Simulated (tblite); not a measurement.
# C7H9PS: geometry relaxation

System: C7H9PS, SMILES CC(C)=Pc1cccs1.
Method: GFN2-xTB geometry optimisation, gas phase (tblite 0.8.0).

It belongs to a series of runs on one base structure; here: propynyl replaced by 2-thienyl.

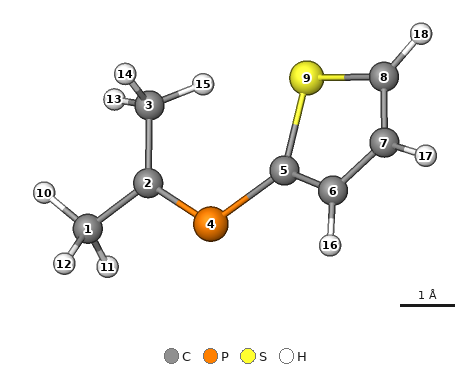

*The structure as given in the input (ball-and-stick view, seen at a tilt; atoms are numbered from 1 in the order of the input).*

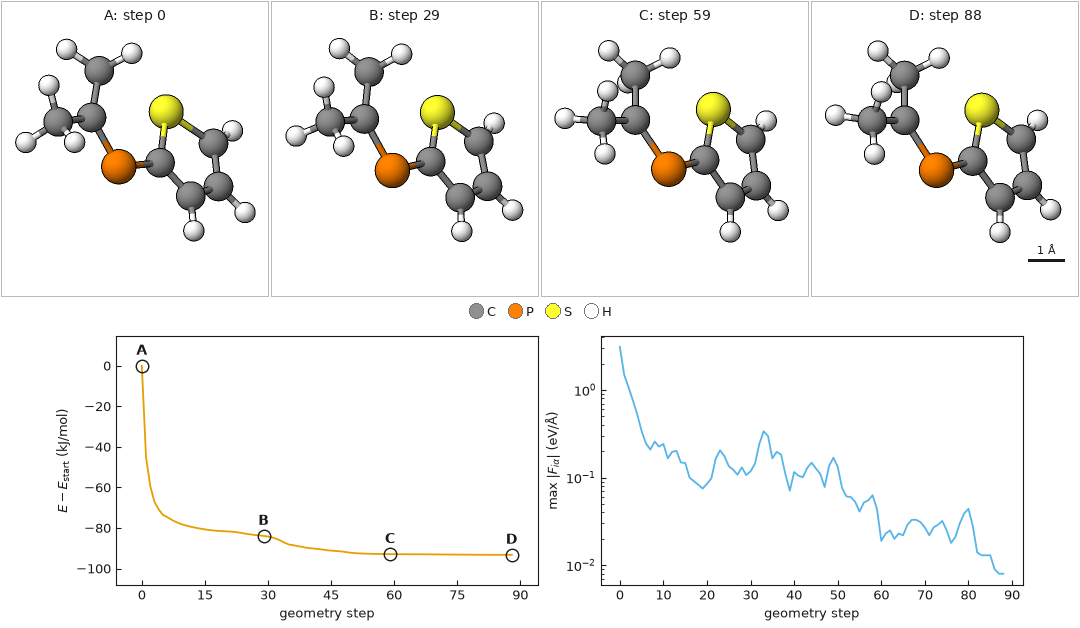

*Frames of the relaxation (ball-and-stick view, seen at a tilt) above the curves, on which the letters mark them (steps are counted from 0).*

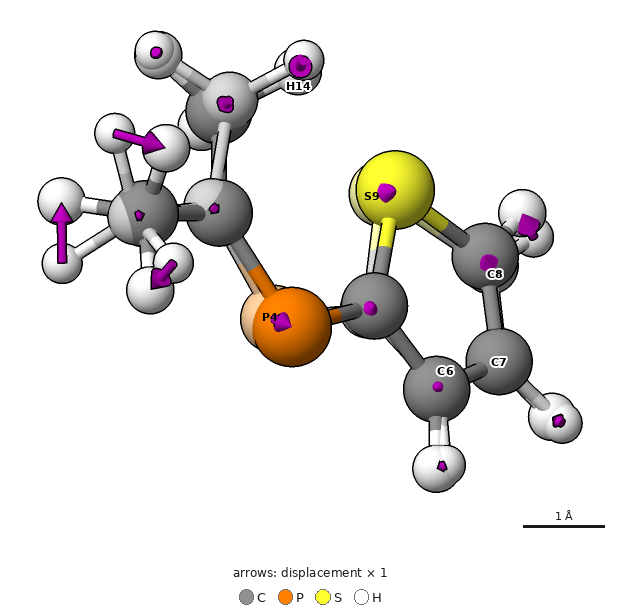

*Start (faint) and end (solid) with the displacements as pink arrows, at true length (ball-and-stick view, seen at a tilt). The two geometries are laid on each other by the best rigid fit.*

The largest move after the best rigid fit is that of H11, 0.77 Å. Largest moves by element: H 0.77 Å, S 0.35 Å, P 0.32 Å, C 0.29 Å. Among the contacts that change: C8–S9 1.867 → 1.713 Å, C5–S9 1.836 → 1.744 Å, C3–H13 1.137 → 1.088 Å, C6–C7 1.357 → 1.405 Å. Among the angles that change: C2–P4–C5 118.6° → 107.8°, S9–C8–H18 127.6° → 119.0°, P4–C5–C6 127.3° → 119.7°. The energy falls by 93.2 kJ/mol in 88 geometry steps. Largest force component: 3.1 eV/Å at the start, 0.008 eV/Å at the end. (Atoms are counted from 1 in the order of the input.)

The input and output of the run follow.

Input
```
{"job": {"kind": "relax", "xc": "GFN2-xTB", "basis": "xTB"}, "charge": 0, "multiplicity": 1}
C     -3.091700    -1.069000     0.235900
C     -1.792000    -0.348800     0.025500
C     -1.799700     1.054200    -0.420600
P     -0.391300    -1.194700     0.334800
C      1.204500    -0.350500     0.110000
C      2.414100    -0.778000     0.506400
C      3.493800    -0.002400     0.235200
C      3.287200     1.167200    -0.425900
S      1.449500     1.256700    -0.742500
H     -3.930800    -0.323600     0.211100
H     -3.229300    -1.870100    -0.527600
H     -3.112300    -1.596600     1.222000
H     -2.817800     1.188200    -0.909400
H     -1.710000     1.750200     0.454500
H     -1.063600     1.287400    -1.218800
H      2.523000    -1.744300     1.065900
H      4.523300    -0.295100     0.548200
H      4.034300     1.875300    -0.716300
```

The first line tells a small driver script what to run in tblite; the rest is the geometry in Å.

Launch command:
```bash
OMP_NUM_THREADS=1 python <driver script> task.json out
```

Output
```
step      E/eV     max force
  0    -687.09236    3.633
  1    -687.55884    1.685
  2    -687.70614    1.093
  3    -687.78721    0.766
  4    -687.82591    0.621
  5    -687.85444    0.341
  6    -687.86514    0.306
  7    -687.87845    0.286
  8    -687.88929    0.288
  9    -687.89863    0.253
 10    -687.90565    0.265
 11    -687.91164    0.203
 12    -687.91665    0.207
 13    -687.92103    0.204
 14    -687.92502    0.186
 15    -687.92856    0.162
 16    -687.93151    0.123
 17    -687.93399    0.112
 18    -687.93602    0.110
 19    -687.93744    0.092
 20    -687.93846    0.091
 21    -687.93957    0.104
 22    -687.94135    0.168
 23    -687.94424    0.217
 24    -687.94806    0.197
 25    -687.95167    0.137
 26    -687.95465    0.129
 27    -687.95719    0.131
 28    -687.95940    0.159
 29    -687.96190    0.141
 30    -687.96506    0.165
 31    -687.96952    0.182
 32    -687.97633    0.270
 33    -687.98597    0.379
 34    -687.99714    0.343
 35    -688.00618    0.193
 36    -688.00913    0.242
 37    -688.01381    0.216
 38    -688.01704    0.134
 39    -688.02167    0.095
 40    -688.02438    0.121
 41    -688.02684    0.111
 42    -688.02887    0.117
 43    -688.03168    0.144
 44    -688.03479    0.172
 45    -688.03720    0.133
 46    -688.03881    0.153
 47    -688.04029    0.108
 48    -688.04263    0.139
 49    -688.04607    0.177
 50    -688.04861    0.144
 51    -688.05038    0.092
 52    -688.05138    0.078
 53    -688.05228    0.080
 54    -688.05303    0.073
 55    -688.05351    0.060
 56    -688.05385    0.053
 57    -688.05423    0.056
 58    -688.05468    0.066
 59    -688.05504    0.047
 60    -688.05522    0.020
 61    -688.05530    0.025
 62    -688.05538    0.026
 63    -688.05547    0.021
 64    -688.05557    0.031
 65    -688.05567    0.027
 66    -688.05576    0.031
 67    -688.05588    0.034
 68    -688.05604    0.033
 69    -688.05624    0.040
 70    -688.05644    0.034
 71    -688.05659    0.024
 72    -688.05674    0.028
 73    -688.05692    0.032
 74    -688.05714    0.035
 75    -688.05734    0.030
 76    -688.05746    0.020
 77    -688.05755    0.021
 78    -688.05767    0.031
 79    -688.05788    0.044
 80    -688.05813    0.047
 81    -688.05830    0.028
 82    -688.05836    0.015
 83    -688.05838    0.013
 84    -688.05841    0.013
 85    -688.05845    0.013
 86    -688.05848    0.010
 87    -688.05850    0.010
 88    -688.05851    0.009
```

Trajectory as extended XYZ (Å, eV, eV/Å), 6 of the 89 frames kept, from step=0 to step=88
```
18
Properties=species:S:1:pos:R:3:forces:R:3 step=0 energy=-687.09236
C    -3.0917   -1.0690    0.2359   -0.5310  -0.1580   0.3660
C    -1.7920   -0.3488    0.0255    0.4240   0.3470  -0.0740
C    -1.7997    1.0542   -0.4206   -1.6310   1.0070  -0.8770
P    -0.3913   -1.1947    0.3348    1.3120  -1.8680   0.7120
C     1.2045   -0.3505    0.1100   -1.2310   2.3800  -1.3050
C     2.4141   -0.7780    0.5064   -0.9580  -3.1090   1.6160
C     3.4938   -0.0024    0.2352    3.0280   1.3910  -0.3010
C     3.2872    1.1672   -0.4259   -2.4620  -0.8630   0.0570
S     1.4495    1.2567   -0.7425    2.1990  -0.7040   0.7710
H    -3.9308   -0.3236    0.2111    0.6430  -0.8910  -0.0720
H    -3.2293   -1.8701   -0.5276   -0.0860   0.7290   0.4020
H    -3.1123   -1.5966    1.2220    0.0200   0.4650  -0.7070
H    -2.8178    1.1882   -0.9094    1.0150   0.4230   0.5750
H    -1.7100    1.7502    0.4545    0.0220  -0.4280  -0.9300
H    -1.0636    1.2874   -1.2188   -0.2140  -0.1150   0.8160
H     2.5230   -1.7443    1.0659   -0.1810   0.9500  -0.5920
H     4.5233   -0.2951    0.5482   -0.9120   0.2320  -0.2740
H     4.0343    1.8753   -0.7163   -0.4580   0.2110  -0.1820
18
Properties=species:S:1:pos:R:3:forces:R:3 step=18 energy=-687.93602
C    -3.0010   -1.0522    0.2438   -0.0010  -0.0180   0.0090
C    -1.6884   -0.3471    0.0277   -0.0460   0.0200  -0.0110
C    -1.7788    1.0612   -0.4599    0.0220  -0.0110  -0.0100
P    -0.3236   -1.2700    0.3989   -0.0430   0.0410   0.0090
C     1.1576   -0.2893    0.1094    0.0420  -0.0830   0.0580
C     2.3495   -0.8228    0.5392    0.0720  -0.0220   0.0180
C     3.4702   -0.0259    0.2485    0.0280   0.0240  -0.0120
C     3.1330    1.1140   -0.4113    0.0300  -0.0170   0.0170
S     1.4391    1.2389   -0.6778    0.0520  -0.0020   0.0220
H    -3.8305   -0.3485    0.2413    0.0040  -0.0240   0.0280
H    -3.1713   -1.7887   -0.5427   -0.0500   0.0460  -0.0360
H    -2.9981   -1.5927    1.1885   -0.0370  -0.0260   0.0100
H    -2.7500    1.2348   -0.9207    0.0130   0.0220  -0.0020
H    -1.6721    1.7542    0.3772    0.0140   0.0050  -0.0080
H    -1.0056    1.3066   -1.1836    0.0450  -0.0550  -0.0190
H     2.3994   -1.7690    1.0544    0.0090   0.0620  -0.0360
H     4.4798   -0.2896    0.5207   -0.0820   0.0450  -0.0490
H     3.7821    1.8926   -0.7650   -0.0710  -0.0060   0.0140
18
Properties=species:S:1:pos:R:3:forces:R:3 step=35 energy=-688.00618
C    -3.0318   -1.0100    0.2412   -0.0340   0.0070  -0.0350
C    -1.6751   -0.3779    0.1038   -0.0490  -0.0590  -0.0870
C    -1.6718    0.9748   -0.5328   -0.0200  -0.1000  -0.0240
P    -0.3479   -1.2638    0.6658   -0.1000  -0.0360  -0.0330
C     1.1324   -0.3225    0.2665    0.1000  -0.0210   0.0540
C     2.3751   -0.8329    0.5605    0.1010  -0.0320   0.0380
C     3.4446    0.0037    0.2032    0.0310   0.0930  -0.0610
C     3.0226    1.1595   -0.3731   -0.0360   0.0570  -0.0030
S     1.3157    1.2418   -0.4744    0.0090   0.1660  -0.0310
H    -3.7647   -0.2430    0.4982    0.0000  -0.1300   0.1420
H    -3.3607   -1.4479   -0.7096    0.1490   0.0880   0.0780
H    -3.0410   -1.8075    0.9871    0.0240   0.1390  -0.0690
H    -2.6512    1.1826   -0.9606    0.0170   0.0890   0.0620
H    -1.4275    1.7407    0.2099   -0.0510  -0.0390  -0.1210
H    -0.9312    1.0491   -1.3296   -0.0640  -0.0340   0.0020
H     2.5272   -1.7907    1.0198   -0.1050  -0.1180   0.0720
H     4.4815   -0.2312    0.3676   -0.0190  -0.0450  -0.0080
H     3.5953    1.9815   -0.7551    0.0480  -0.0240   0.0260
18
Properties=species:S:1:pos:R:3:forces:R:3 step=53 energy=-688.05228
C    -3.0238   -1.0078    0.2674    0.0250   0.0120   0.0100
C    -1.6782   -0.3700    0.0993   -0.0010   0.0120  -0.0190
C    -1.6768    0.9378   -0.6212   -0.0050  -0.0150  -0.0120
P    -0.3521   -1.2229    0.7074   -0.0410   0.0060   0.0470
C     1.1296   -0.2723    0.3260    0.0000  -0.0570   0.0230
C     2.3645   -0.8235    0.5753    0.0230  -0.0270  -0.0010
C     3.4404   -0.0007    0.2010    0.0330   0.0020  -0.0070
C     3.0291    1.1898   -0.3120    0.0120  -0.0350  -0.0100
S     1.3204    1.3185   -0.3568    0.0120   0.0600  -0.0520
H    -3.7140   -0.3208    0.7581    0.0070   0.0110   0.0250
H    -3.4456   -1.2489   -0.7098   -0.0070  -0.0120  -0.0060
H    -2.9616   -1.9217    0.8545    0.0150  -0.0080  -0.0090
H    -2.6839    1.1887   -0.9466   -0.0080   0.0220  -0.0020
H    -1.3054    1.7429    0.0145   -0.0170  -0.0190   0.0170
H    -1.0283    0.9006   -1.4969    0.0060   0.0090  -0.0240
H     2.4771   -1.7994    1.0180    0.0060   0.0290  -0.0510
H     4.4746   -0.2860    0.2921   -0.0320   0.0310   0.0420
H     3.6251    2.0020   -0.6820   -0.0280  -0.0230   0.0280
18
Properties=species:S:1:pos:R:3:forces:R:3 step=70 energy=-688.05644
C    -3.0210   -1.0038    0.2807    0.0110   0.0030   0.0030
C    -1.6791   -0.3649    0.0881    0.0070   0.0060  -0.0110
C    -1.6833    0.9387   -0.6410   -0.0100  -0.0040   0.0050
P    -0.3561   -1.2140    0.7083   -0.0070  -0.0140  -0.0160
C     1.1323   -0.2840    0.3044   -0.0010  -0.0140   0.0130
C     2.3663   -0.8321    0.5647    0.0050  -0.0010   0.0020
C     3.4432    0.0008    0.2172    0.0070   0.0000  -0.0150
C     3.0324    1.1875   -0.3031    0.0020  -0.0060  -0.0140
S     1.3250    1.3086   -0.3789   -0.0040   0.0110  -0.0100
H    -3.6964   -0.3312    0.8113    0.0140   0.0110   0.0040
H    -3.4718   -1.2249   -0.6878   -0.0140   0.0100  -0.0150
H    -2.9390   -1.9326    0.8417    0.0060   0.0010   0.0130
H    -2.6947    1.1905   -0.9541    0.0110   0.0030  -0.0120
H    -1.3087    1.7448   -0.0072   -0.0020  -0.0260  -0.0070
H    -1.0428    0.9027   -1.5242   -0.0200  -0.0050   0.0270
H     2.4794   -1.8156    0.9879   -0.0020   0.0190   0.0070
H     4.4774   -0.2671    0.3431   -0.0070  -0.0060   0.0060
H     3.6282    2.0030   -0.6627    0.0040   0.0110   0.0200
18
Properties=species:S:1:pos:R:3:forces:R:3 step=88 energy=-688.05851
C    -3.0234   -0.9924    0.2981    0.0010  -0.0010  -0.0010
C    -1.6771   -0.3777    0.0657    0.0030  -0.0010  -0.0040
C    -1.6848    0.9288   -0.6565    0.0020   0.0000   0.0000
P    -0.3512   -1.2461    0.6518    0.0010  -0.0030   0.0000
C     1.1362   -0.3071    0.2649   -0.0010  -0.0010   0.0050
C     2.3712   -0.8369    0.5565    0.0010  -0.0030  -0.0040
C     3.4450    0.0106    0.2350    0.0010   0.0020   0.0010
C     3.0308    1.1917   -0.2952    0.0010   0.0020   0.0030
S     1.3243    1.2875   -0.4166    0.0000   0.0080  -0.0020
H    -3.6546   -0.3139    0.8742   -0.0010   0.0010  -0.0020
H    -3.5238   -1.1782   -0.6536   -0.0030   0.0020   0.0010
H    -2.9400   -1.9339    0.8374    0.0000  -0.0040   0.0020
H    -2.6961    1.1801   -0.9702    0.0060   0.0060   0.0010
H    -1.3111    1.7313   -0.0184   -0.0040  -0.0020   0.0030
H    -1.0440    0.8989   -1.5385   -0.0020  -0.0070   0.0010
H     2.4876   -1.8153    0.9898   -0.0010   0.0030  -0.0030
H     4.4789   -0.2432    0.3897   -0.0070   0.0000   0.0040
H     3.6233    2.0220   -0.6256    0.0030  -0.0040  -0.0060
```

Key numbers

```tsv
quantity	value
outcome	converged
total energy	−688.0585 eV
hardware	1 CPU thread, shared host
wall time	0.84 s
peak memory	0.18 GiB
```

Hardware: one thread of Intel Xeon Platinum 8488C. The machine was shared with other jobs.
